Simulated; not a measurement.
The system is armchair BAs nanoribbon (N = 9, H edges).

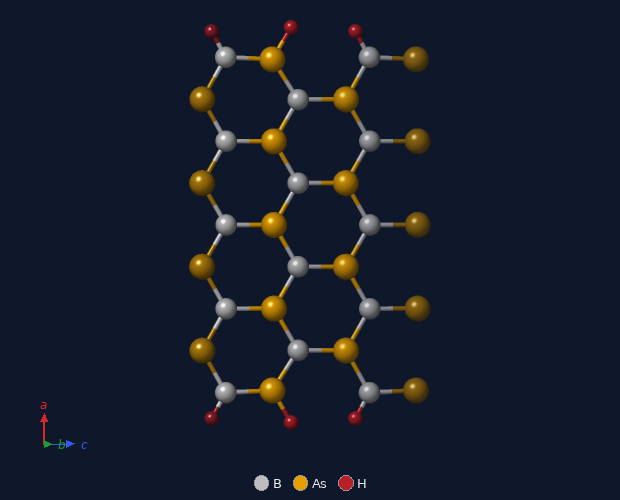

The structure (boron light grey, arsenic orange, hydrogen red). Some periodic images of atoms are drawn too.

The cell holds 22 atoms: 9 B, 9 As and 4 H. Cell: a = 23.177 Å, b = 7.000 Å, c = 5.872 Å, α = 90.0°, β = 90.0°, γ = 90.0°. Vacuum lies along a and b. The structure's axis is c.

```xyz
22
Lattice="23.1770 0.0000 0.0000 0.0000 7.0000 0.0000 0.0000 0.0000 5.8725" Properties=species:S:1:pos:R:3
B     4.8134    3.5000    5.8679
B     8.2023    3.5000    0.0103
B    11.5885    3.5000    0.0124
B    14.9747    3.5000    0.0103
B    18.3636    3.5000    5.8679
As    4.8987    3.5000    1.9026
As    8.2095    3.5000    1.9671
As   11.5885    3.5000    1.9717
As   14.9675    3.5000    1.9671
As   18.2783    3.5000    1.9026
H     3.6057    3.5000    2.6678
H    19.5713    3.5000    2.6678
B     6.5253    3.5000    2.9539
B     9.9009    3.5000    2.9524
B    13.2761    3.5000    2.9524
B    16.6517    3.5000    2.9539
As    6.5098    3.5000    4.9148
As    9.8991    3.5000    4.9057
As   13.2779    3.5000    4.9057
As   16.6672    3.5000    4.9148
H     3.7662    3.5000    5.2962
H    19.4108    3.5000    5.2962
```

Method: DFT PBE, plane waves, PAW; bands of a perfect wire. Settings: cutoff 420 eV, 1×1×14 k-mesh, Fermi-Dirac occupations, smearing width 0.05 eV, PAW set soft 2.

Q: Give the electronic bands at this level of theory.

The 166 valence electrons fill 83 bands exactly, which allows a gap. On this path the gap is direct, 0.94 eV, with the valence top at Γ and the conduction bottom at Γ.

Electronic bands along the path, in eV, zero at the Fermi level; v1 is the highest filled band, c1 the lowest empty one:

```tsv
point	v4	v3	v2	v1	c1	c2	c3	c4
Γ	-1.29	-0.95	-0.75	-0.47	0.47	0.79	0.86	1.04
Z	-2.31	-1.85	-1.71	-1.46	1.22	1.54	1.81	2.26
```

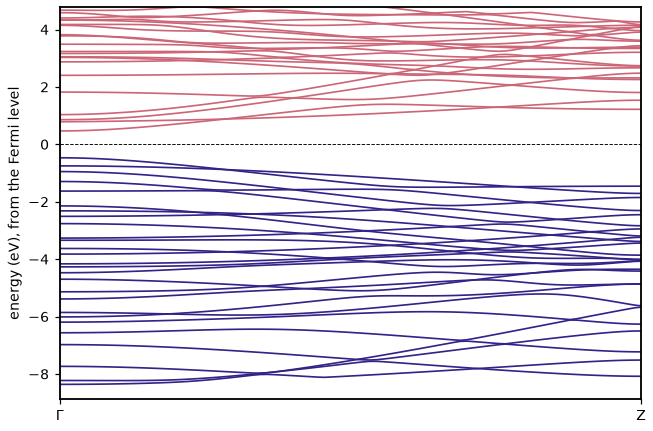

Electronic bands along the path; lines of filled and empty bands in two colours.

Measured cost: 3.6 min on 4 threads of Arm Neoverse V1, shared host (SCF, bands and DOS, PBE, B9As9H4, 22 atoms, k-mesh 1×1×14, cutoff 420 eV).

[Logs are printed without paths, hosts, clocks, repeated set-up lines and the standing remarks that a program may print on its own settings, such as how far it seeks lower states.]

[Hosts, paths, dates, database ids (printed as entryN), source tags and the programs' standing remarks are cut or masked in the printed files.]
